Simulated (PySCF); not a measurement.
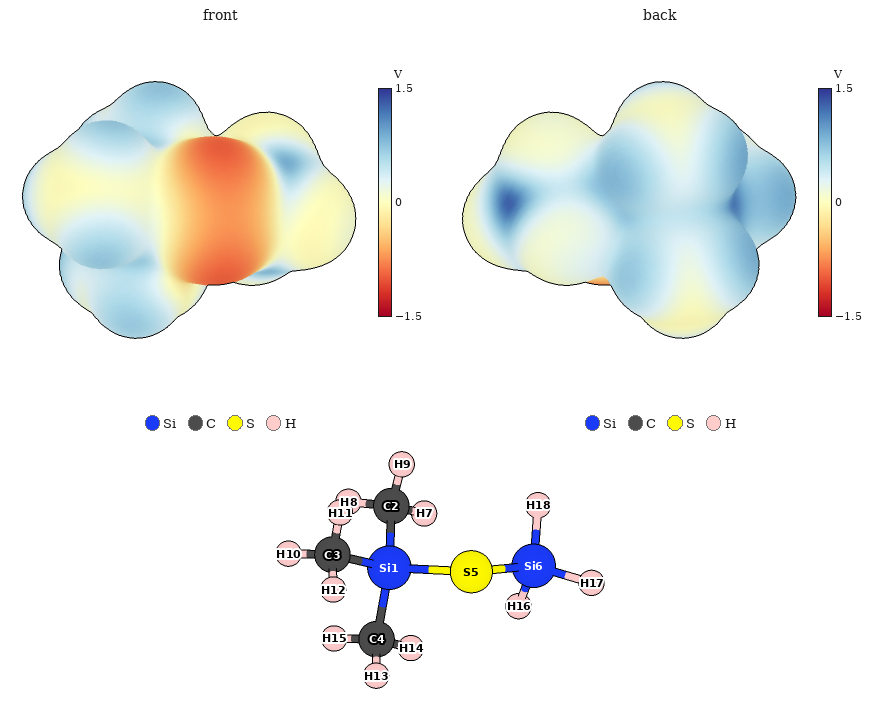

Figure. C$_{3}$H$_{12}$SSi$_{2}$. The molecular electrostatic potential painted on the density surface at 0.002 e/bohr³, seen from the front and from behind; the colour scale runs from red (negative) to blue (positive). The bare structure is drawn below in the same view.

Geometry: PBE0-D3(BJ)/def2-SVP.

Method: PySCF 2.14.0, CAM-B3LYP/def2-SVPD, SCF density, gas phase.

Input file:

```
{"job": {"kind": "uv", "xc": "CAM-B3LYP", "basis": "def2-SVPD", "ip": false, "nstates": 10}, "charge": 0, "multiplicity": 1}
Si     0.251882     0.242629     0.475208
C      1.267571    -1.110377    -0.336474
C      0.826678     0.557030     2.229885
C      0.319740     1.814876    -0.544592
S     -1.819295    -0.395228     0.694105
Si    -2.218074    -1.168500    -1.260090
H      0.952766    -1.295568    -1.375300
H      2.330217    -0.817960    -0.358561
H      1.180074    -2.055499     0.220675
H      1.863410     0.930578     2.232920
H      0.789454    -0.366912     2.826681
H      0.191493     1.308776     2.722996
H     -0.288913     2.607307    -0.082981
H     -0.054759     1.647924    -1.566053
H      1.358627     2.175351    -0.619090
H     -1.745269    -0.232650    -2.327158
H     -3.696224    -1.331320    -1.366235
H     -1.565717    -2.493546    -1.488198
```

Run with:

```sh
OMP_NUM_THREADS=1 python probes_run.py task.json out
```

> Where is the surface potential most negative and most positive?

The most negative region (about −0.9 V) lies over S5, the most positive (about +1.2 V) over Si1 and Si6.

Time and hardware: the TDDFT CAM-B3LYP/def2-SVPD run behind this (18 atoms in its input) took 66 s on one thread of Arm Neoverse V1, with a peak memory of 1.1 GiB. The host was shared with other jobs, which can slow a run.
